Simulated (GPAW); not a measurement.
# Across a slab of ScBi

ScBi in the cubic space group Fm3̄m, a = 6.025 Å. An unrelaxed 12.1 Å thick slab with its faces normal to [001] was run with PBE in GPAW. The curves are averages over planes parallel to the faces: above, the electron density less that of free spherical atoms; below, what this does to the electrostatic potential. Grey lines mark the atomic planes; the vacuum lies on both sides.

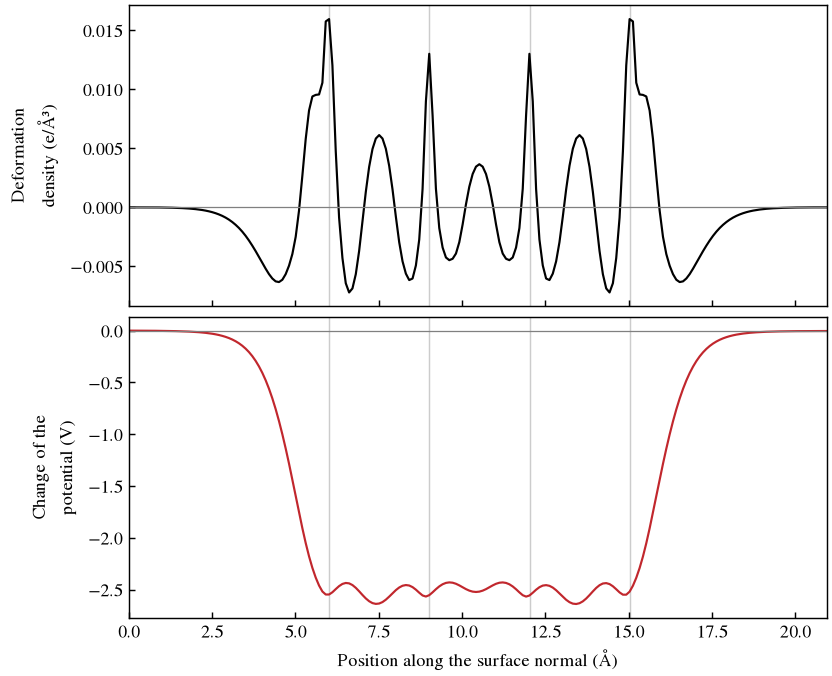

Averaged over the slab the potential changes by −2.40 V. Superposed free atoms alone have a mean inner potential of 19.45 V, so the slab comes to 17.05 V. Free atoms have wide outer clouds; in the solid these are drawn in, which lowers the mean potential. An electron wave that passes through is shifted in phase by this potential, which is how electron holography measures it. The run says nothing on whether this crystal structure is the stable one.

Unless a measurement is named, the values are calculated.

Measured cost of the runs behind these results (GPAW, PBE, ScBi, cutoff 450 eV), all on 4 MPI ranks of Arm Neoverse N1, shared host:

| run | atoms | k-mesh | wall time |
| --- | --- | --- | --- |
| SCF and density | 2 | 7×7×7 | 13 s |
| slab of the crystal | – | 3×3×1 | 8.7 min |
